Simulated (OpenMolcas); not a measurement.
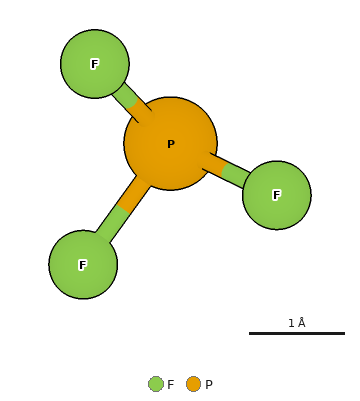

Fig. 1: The structure as given in the input (ball-and-stick view, seen at a tilt). Bond lengths as drawn: F–P 1.57 Å.

# Run report: PF₃ (charge +1), single-point calculation (part 1 of 4)

System: PF₃, charge +1, multiplicity 2.
Method: CCSD[T]/def2-SV(P), ROHF, in an applied electric field (OpenMolcas 26.06).

The geometry is that of the parent species in another charge or spin state. The geometry comes from this level: PBE0-D4/def2-TZVP.

Input file
```
&GATEWAY
BasLib
$CurrDir
Coord
4
angstrom
F        0.834400      -0.663200       0.874500
P       -0.297500       0.314600       0.392300
F       -1.061900      -0.696500      -0.536900
F        0.525000       1.045200      -0.730000
Basis
def2-SVP
Group
NoSym
&SEWARD
&FFPT
Dipole
Y 0.005
&SCF
UHF
Charge
1
Spin
2
PrOrbitals
1 2
&RASSCF
FileOrb
$Project.UnaOrb
Spin
2
Nactel
1 0 0
Inactive
20
Ras2
1
OutOrbitals
Canonical
OrbListing
Nothing
&MOTRA
JobIph
Frozen
8
&CCSDT
CCT
Triples
1
Iterations
50
Extrapolation
5 4
```

Machine: 1 thread of Arm Neoverse V1, 24 GiB of memory available, shared host.

Command:
```bash
export MOLCAS_MEM=1860
pymolcas job.input > job.log
```

What the program printed
```
--- Start Module: gateway ---

                                              &GATEWAY

                       available to each process: 1.9 GB of memory, 1 thread

 Basis Set     1 Label: F.DEF2-SVP
 Basis set is read from library:.
 basistype.tbl is not found

 Basis Set     2 Label: P.DEF2-SVP
 Basis set is read from library:.
 basistype.tbl is not found

 Basis Set     3 Label: F.DEF2-SVP
 Basis set is read from library:.
 basistype.tbl is not found

++    Symmetry information:
      ---------------------

                    Character Table for C1

                             E
                    a        1  x, y, xy, Rz, z, xz, Ry, yz, Rx, I
--

++    Basis set information:
      ----------------------

      Basis set label: F.DEF2-SVP.........

      Electronic valence basis set:
      ------------------
      Associated Effective Charge   9.000000 au
      Associated Actual Charge      9.000000 au
      Nuclear Model: Point charge

      Shell  nPrim  nBasis  Cartesian Spherical Contaminant
         s       7       3        X
         p       4       2        X
         d       1       1                 X

      Basis set label: P.DEF2-SVP.........

      Electronic valence basis set:
      ------------------
      Associated Effective Charge  15.000000 au
      Associated Actual Charge     15.000000 au
      Nuclear Model: Point charge

      Shell  nPrim  nBasis  Cartesian Spherical Contaminant
         s      10       4        X
         p       7       3        X
         d       1       1                 X

      Basis set label: F.DEF2-SVP.........

      Electronic valence basis set:
      ------------------
      Associated Effective Charge   9.000000 au
      Associated Actual Charge      9.000000 au
      Nuclear Model: Point charge

      Shell  nPrim  nBasis  Cartesian Spherical Contaminant
         s       7       3        X
         p       4       2        X
         d       1       1                 X
--

++    Molecular structure info:
      -------------------------

                    ************************************************
                    **** Cartesian Coordinates / bohr, angstrom ****
                    ************************************************

     Center  Label                x              y              z                     x              y              z
        1      F1               1.576787      -1.253266       1.652565              0.834400      -0.663200       0.874500
        2      P2              -0.562194       0.594508       0.741340             -0.297500       0.314600       0.392300
        3      F3              -2.006700      -1.316194      -1.014594             -1.061900      -0.696500      -0.536900
        4      F4               0.992106       1.975142      -1.379500              0.525000       1.045200      -0.730000

                    ***************************************
                    *    InterNuclear Distances / bohr    *
                    ***************************************

               1 F1            2 P2            3 F3            4 F4
    1 F1       0.000000
    2 P2       2.969822        0.000000
    3 F3       4.467559        2.969964        0.000000
    4 F4       4.467426        2.969841        4.467537        0.000000

                    *******************************************
                    *    InterNuclear Distances / angstrom    *
                    *******************************************

               1 F1            2 P2            3 F3            4 F4
    1 F1       0.000000
    2 P2       1.571562        0.000000
    3 F3       2.364130        1.571637        0.000000
    4 F4       2.364060        1.571572        2.364119        0.000000

                    **************************************
                    *    Valence Bond Angles / degree    *
                    **************************************
                          Atom centers                 Phi
                      1 F1       2 P2       3 F3        97.55
                      1 F1       2 P2       4 F4        97.55
                      3 F3       2 P2       4 F4        97.55
--

            Nuclear Potential Energy            190.76209246 au

--- Stop Module: gateway /rc=_RC_ALL_IS_WELL_ ---

--- Start Module: seward ---

                                              &SEWARD

                       available to each process: 1.9 GB of memory, 1 thread

               SEWARD will generate:
                  Multipole Moment integrals up to order  2
                  Kinetic Energy integrals
                  Nuclear Attraction integrals (point charge)
                  One-Electron Hamiltonian integrals
                  Velocity integrals
                  Orbital angular momentum around ( -0.0765   0.0810   0.1009 )
                  Velocity quadrupole around ( -0.0765   0.0810   0.1009 )
                  Two-Electron Repulsion integrals

                   Integrals are discarded if absolute value <: 1.00E-14
                   Integral cutoff threshold is set to       <: 1.00E-16

            Nuclear Potential Energy            190.76209246 au

      Basis set specifications :
      Symmetry species         a
      Basis functions           60

--- Stop Module: seward /rc=_RC_ALL_IS_WELL_ ---
--- Module seward spent 1 second ---

--- Start Module: ffpt ---

                                               &FFPT

                       available to each process: 1.9 GB of memory, 1 thread

      Header of the ONEINT file:
      --------------------------

      Cartesian coordinates in angstrom:
      -----------------------------------------------------
      No.  Label        X            Y            Z
      -----------------------------------------------------
       1   F1         0.83440000  -0.66320000   0.87450000
       2   P2        -0.29750000   0.31460000   0.39230000
       3   F3        -1.06190000  -0.69650000  -0.53690000
       4   F4         0.52500000   1.04520000  -0.73000000
      -----------------------------------------------------
      Nuclear repulsion energy =  190.76209246

      The following tasks will be executed:
      -------------------------------------

      FFPT    DIPO    COMP    COMP0   Y= 0.005000

--- Stop Module: ffpt /rc=_RC_ALL_IS_WELL_ ---

--- Start Module: scf ---

                                                &SCF

                       available to each process: 1.9 GB of memory, 1 thread

++    Input section:
      --------------

      Header of the integral files:

      Cartesian coordinates in angstrom:
      -----------------------------------------------------
      No.  Label        X            Y            Z
      -----------------------------------------------------
       1   F1         0.83440000  -0.66320000   0.87450000
       2   P2        -0.29750000   0.31460000   0.39230000
       3   F3        -1.06190000  -0.69650000  -0.53690000
       4   F4         0.52500000   1.04520000  -0.73000000
      -----------------------------------------------------
      Nuclear repulsion energy =  190.76293205
--

++    Orbital specifications:
      -----------------------

      Symmetry species               1
                                     a
      Frozen orbitals                0
      Start temperature = 0.500
      End temperature   = 0.010
      Temperature Factor= 0.460
      Deleted orbitals               0
      Total number of orbitals      60
      Number of basis functions     60
--

      Molecular charge                           1.000

++    Optimization specifications:
      ----------------------------

      SCF Algorithm: Conventional USCF
      D(i)-D(i-1) density differences are used
      Number of density matrices in core                 5
      Maximum number of NDDO SCF iterations            400
      Maximum number of HF SCF iterations              400
      Threshold for SCF energy change             1.00E-09
      Threshold for density matrix                1.00E-04
      Threshold for Fock matrix                   1.50E-04
      Threshold for linear dependence             1.00E-09
      Threshold at which DIIS is turned on        1.50E-01
      Maximum depth in the DIIS procedure                5
      Maximum depth in the BFGS Hessian update          30
      Threshold at which QNR/C2DIIS is turned on  7.50E-02
      Threshold for Norm(delta) (QNR/C2DIIS)      1.00E-03
      All orbitals punched on: UHFORB
--

      Input vectors read from INPORB
      Orbital file label: *Guess orbitals

++ Convergence information
                               UHF SCF        iterations: Energy and convergence statistics

Iter     Tot. SCF        One-elec.       Two-elec.     Energy      Max Dij or  Max Fij      DNorm      TNorm      AccCon     Time
         Energy          Energy          Energy        Change      Delta Norm                                                in Sec.
   1  -634.349125841 -1248.058573584   422.946515695   0.00E+00    9.06E-02*   1.10E+00*    9.24E+00   1.54E+02   None         0.
   2  -636.494172358 -1254.193867523   426.936763118  -2.15E+00*   1.63E-01*   1.30E-01*    3.30E+00   1.55E+02   EDIIS        0.
   3  -637.847367549 -1252.253235332   423.642935736  -1.35E+00*   6.56E-02*   5.18E-02*    2.57E+00   1.54E+02   EDIIS        0.
   4  -638.273104957 -1255.448129210   426.412092206  -4.26E-01*   1.24E-01*   9.44E-02*    1.26E+00   1.55E+02   EDIIS        0.
   5  -638.332282447 -1253.469881158   424.374666663  -5.92E-02*   9.73E-02*   5.59E-02*    7.17E-01   1.54E+02   EDIIS        0.
   6  -638.343029175 -1255.085637261   425.979676039  -1.07E-02*   2.69E-02*   2.77E-02*    3.97E-01   1.55E+02   EDIIS        0.
   7  -638.349617553 -1254.223024425   425.110474825  -6.59E-03*   2.45E-02*   1.28E-02*    1.47E-01   1.54E+02   EDIIS        0.

       Fermi aufbau procedure completed!
      nOcc(alpha)=   21
      nOcc(beta) =   20

   8  -638.350234402 -1254.617124257   425.503957808  -6.17E-04*   4.30E-03*   5.08E-03*    9.29E-02   1.54E+02   c2DIIS       0.
   9  -638.350660656 -1254.463688770   425.350096067  -4.26E-04*   5.37E-03*   1.00E-03*    1.92E-02   1.54E+02   QNRc2DIIS    0.
  10  -638.350672629 -1254.468324898   425.354720222  -1.20E-05*   5.06E-03*   4.73E-04*    8.44E-03   1.54E+02   QNRc2DIIS    0.
  11  -638.350676345 -1254.468777554   425.355169162  -3.72E-06*   5.16E-04    1.08E-04     7.67E-03   1.54E+02   QNRc2DIIS    0.
  12  -638.350676426 -1254.471135396   425.357526923  -8.10E-08*   4.12E-04    5.06E-05     7.45E-04   1.54E+02   QNRc2DIIS    0.
  13  -638.350676459 -1254.470363369   425.356754862  -3.31E-08*   3.22E-05    6.86E-06     7.04E-04   1.54E+02   QNRc2DIIS    0.
  14  -638.350676460 -1254.470338684   425.356730176  -5.39E-10    2.84E-05    5.70E-06     4.57E-05   1.54E+02   QNRc2DIIS    0.

       Convergence after  14 Iterations
--

 *****************************************************************************************************************************
 *                                             SCF/KS-DFT Program, Final results                                             *
 *                                                       Final Results                                                       *
 *****************************************************************************************************************************

::    Total SCF energy                               -638.3506764600
      One-electron energy                           -1254.4703386836
      Two-electron energy                             425.3567301764
      Nuclear repulsion energy                        190.7629320472
      Kinetic energy (interpolated)                   637.5115325322
      Virial theorem                                    1.0013162804
      Total spin, S(S+1)                                0.7607985267
      Total spin, S                                     0.5053847655
      Max non-diagonal density matrix element           0.0000155756
      Max non-diagonal Fock matrix element              0.0000012268

      All orbitals with orbital energies smaller than  E(LUMO)+0.5 are printed

++    Molecular orbitals:
      -------------------

      Title: UHF orbitals (alpha)

      Molecular orbitals for symmetry species 1: a

      Basis set list:
        1 F1     1s                 13 F1     3d1+               25 P2     2pz                37 F3     2px                49 F4     1s
        2 F1     1s                 14 F1     3d2+               26 P2     2pz                38 F3     2py                50 F4     2px
        3 F1     1s                 15 P2     1s                 27 P2     2pz                39 F3     2py                51 F4     2px
        4 F1     2px                16 P2     1s                 28 P2     3d2-               40 F3     2pz                52 F4     2py
        5 F1     2px                17 P2     1s                 29 P2     3d1-               41 F3     2pz                53 F4     2py
        6 F1     2py                18 P2     1s                 30 P2     3d0                42 F3     3d2-               54 F4     2pz
        7 F1     2py                19 P2     2px                31 P2     3d1+               43 F3     3d1-               55 F4     2pz
        8 F1     2pz                20 P2     2px                32 P2     3d2+               44 F3     3d0                56 F4     3d2-
        9 F1     2pz                21 P2     2px                33 F3     1s                 45 F3     3d1+               57 F4     3d1-
       10 F1     3d2-               22 P2     2py                34 F3     1s                 46 F3     3d2+               58 F4     3d0
       11 F1     3d1-               23 P2     2py                35 F3     1s                 47 F4     1s                 59 F4     3d1+
       12 F1     3d0                24 P2     2py                36 F3     2px                48 F4     1s                 60 F4     3d2+

  Index Energy  Occupation Coefficients ...

    1  -80.5230    1.0000         15 P2     1s     ( 0.995),

    2  -26.6482    1.0000         47 F4     1s     ( 0.990),

    3  -26.6423    1.0000          1 F1     1s     ( 0.961),

    4  -26.6422    1.0000         33 F3     1s     ( 0.961),

    5   -8.0649    1.0000         16 P2     1s     ( 1.029),

    6   -5.9705    1.0000         19 P2     2px    (-0.500),    22 P2     2py    ( 0.538),    25 P2     2pz    ( 0.659),

    7   -5.9611    1.0000         22 P2     2py    ( 0.826),    25 P2     2pz    (-0.445),

    8   -5.9609    1.0000         19 P2     2px    ( 0.795),    25 P2     2pz    ( 0.584),

    9   -1.9744    1.0000          2 F1     1s     ( 0.312),     3 F1     1s     ( 0.232),    17 P2     1s     ( 0.229),    34 F3     1s     ( 0.311),
                                  35 F3     1s     ( 0.231),    47 F4     1s     ( 0.180),    48 F4     1s     ( 0.355),    49 F4     1s     ( 0.262),

   10   -1.9153    1.0000          2 F1     1s     (-0.276),    34 F3     1s     (-0.266),    48 F4     1s     ( 0.484),    49 F4     1s     ( 0.329),

   11   -1.9107    1.0000          2 F1     1s     (-0.433),     3 F1     1s     (-0.294),    34 F3     1s     ( 0.440),    35 F3     1s     ( 0.299),

   12   -1.2371    1.0000         16 P2     1s     (-0.383),    17 P2     1s     (-0.679),

   13   -1.0898    1.0000          4 F1     2px    ( 0.298),     5 F1     2px    (-0.181),    23 P2     2py    (-0.217),    40 F3     2pz    (-0.279),
                                  41 F3     2pz    ( 0.169),    50 F4     2px    (-0.239),    54 F4     2pz    ( 0.319),    55 F4     2pz    (-0.190),

   14   -1.0871    1.0000          4 F1     2px    ( 0.171),     6 F1     2py    (-0.323),     7 F1     2py    ( 0.193),    20 P2     2px    ( 0.206),
                                  38 F3     2py    ( 0.327),    39 F3     2py    (-0.195),    50 F4     2px    (-0.214),    54 F4     2pz    (-0.164),

   15   -1.0798    1.0000          8 F1     2pz    (-0.319),     9 F1     2pz    ( 0.202),    36 F3     2px    ( 0.306),    37 F3     2px    (-0.194),
                                  52 F4     2py    (-0.344),    53 F4     2py    ( 0.221),

   16   -1.0185    1.0000          4 F1     2px    ( 0.280),     5 F1     2px    (-0.182),     8 F1     2pz    (-0.235),    40 F3     2pz    ( 0.336),
                                  41 F3     2pz    (-0.222),    50 F4     2px    ( 0.318),    51 F4     2px    (-0.217),    54 F4     2pz    ( 0.240),

   17   -1.0183    1.0000          6 F1     2py    (-0.331),     7 F1     2py    ( 0.221),    36 F3     2px    ( 0.171),    38 F3     2py    (-0.326),
                                  39 F3     2py    ( 0.218),    50 F4     2px    (-0.180),    52 F4     2py    ( 0.239),    53 F4     2py    (-0.166),
                                  54 F4     2pz    ( 0.230),

   18   -0.9702    1.0000          8 F1     2pz    (-0.269),    52 F4     2py    ( 0.469),    53 F4     2py    (-0.315),

   19   -0.9676    1.0000          8 F1     2pz    ( 0.413),     9 F1     2pz    (-0.277),    36 F3     2px    ( 0.440),    37 F3     2px    (-0.293),
                                  50 F4     2px    ( 0.239),

   20   -0.9553    1.0000          4 F1     2px    (-0.298),     5 F1     2px    ( 0.204),     6 F1     2py    (-0.304),     7 F1     2py    ( 0.209),
                                  38 F3     2py    ( 0.299),    39 F3     2py    (-0.205),    40 F3     2pz    (-0.289),    41 F3     2pz    ( 0.198),
                                  50 F4     2px    ( 0.277),    51 F4     2px    (-0.192),    54 F4     2pz    ( 0.206),

   21   -0.8816    1.0000         16 P2     1s     ( 0.235),    17 P2     1s     ( 0.434),    18 P2     1s     ( 0.277),    26 P2     2pz    ( 0.259),

   22   -0.1837    0.0000         21 P2     2px    ( 0.770),    27 P2     2pz    ( 0.566),

   23   -0.1822    0.0000         24 P2     2py    ( 0.799),    27 P2     2pz    (-0.432),

   24    0.0354    0.0000         17 P2     1s     (-0.965),    21 P2     2px    (-0.560),    24 P2     2py    ( 0.601),    27 P2     2pz    ( 0.738),

   25    0.0844    0.0000         17 P2     1s     ( 1.815),    18 P2     1s     (-2.514),

--

      All orbitals with orbital energies smaller than  E(LUMO)+0.5 are printed

++    Molecular orbitals:
      -------------------

      Title: UHF orbitals (beta)

      Molecular orbitals for symmetry species 1: a
```

Run time: the OpenMolcas run behind this (4 atoms in its input) took 16 s (wall time) on one thread of Arm Neoverse V1. The machine was shared with other jobs.
